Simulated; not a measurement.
The calculation's input:

```
crystal:
  periodic: [false, false, false]
  atoms:
    - symbol: C
      position_ang: [-0.691244, 1.424449, -0.348812]
    - symbol: F
      position_ang: [2.165371, 2.470974, -0.953446]
    - symbol: N
      position_ang: [0.439908, 0.467546, -0.560398]
    - symbol: Si
      position_ang: [1.790727, 1.112483, -1.711363]
    - symbol: H
      position_ang: [-1.186657, 1.609266, -1.310477]
    - symbol: H
      position_ang: [-0.286610, 2.364741, 0.044940]
    - symbol: H
      position_ang: [-1.409343, 0.997037, 0.361734]
    - symbol: H
      position_ang: [0.076221, -0.430209, -0.908374]
    - symbol: H
      position_ang: [0.867481, 0.241456, 0.348492]
    - symbol: H
      position_ang: [2.857124, 0.099004, -1.635169]
    - symbol: H
      position_ang: [1.097622, 1.344139, -2.990326]
basis:
  gaussian:
    orbitals: def2-TZVPD
total_charge: 1
hamiltonian:
  xc: {name: PBE0}
output: {forces: true, orbitals: {seedname: orbitals}}
```

Launched as:

```sh
dft run input.yaml --threads 2 --pin off --max-ram 4350MiB --events-out events.jsonl --progress --plain --runs-dir runs
```

Geometry: PBE0-D3(BJ)/def2-SVP.

Computed with an electronic-structure code, isolated molecule in a Gaussian basis; Kohn-Sham density functional theory, functional PBE0.

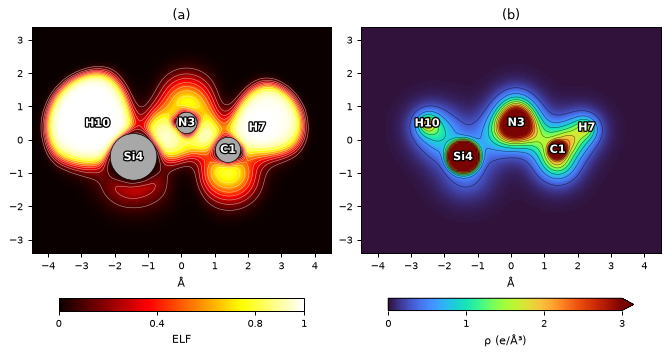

CH$_{7}$FNSi (SMILES C[NH2+][SiH2]F) (charge +1). (a) electron localisation function; (b) electron density on the plane of atoms N3, Si4 and H10. Grey discs cover the atomic cores in the ELF map.

Read the bonding off the picture.

Answer.
- Atoms in the plane: C, N, Si and H.
- C–N (1.50 Å): ρ at the midpoint is about 1.7 e/Å³; the ELF peaks at about 0.95 between the atoms: localised, covalent bonding.
- Si–N (1.89 Å): ρ is about 0.85 e/Å³ halfway; the ELF peaks at about 0.95 between the atoms (a shared but strongly polarised pair).
- C–H (1.10 Å): ρ at the midpoint is about 2.1 e/Å³; the ELF climbs to about 1 towards the hydrogen, as it does in any bond to H (an ordinary covalent bond to hydrogen).
- Si–H (1.47 Å): the density is about 0.87 e/Å³ at the midpoint; the ELF climbs to about 1 towards the hydrogen.

The run behind this (11 atoms in its input) took 13 s (wall time) on 2 threads of Intel Xeon at 2.5 GHz (Skylake/Cascade Lake). The host was shared, so the time is rough. The program was a development build.
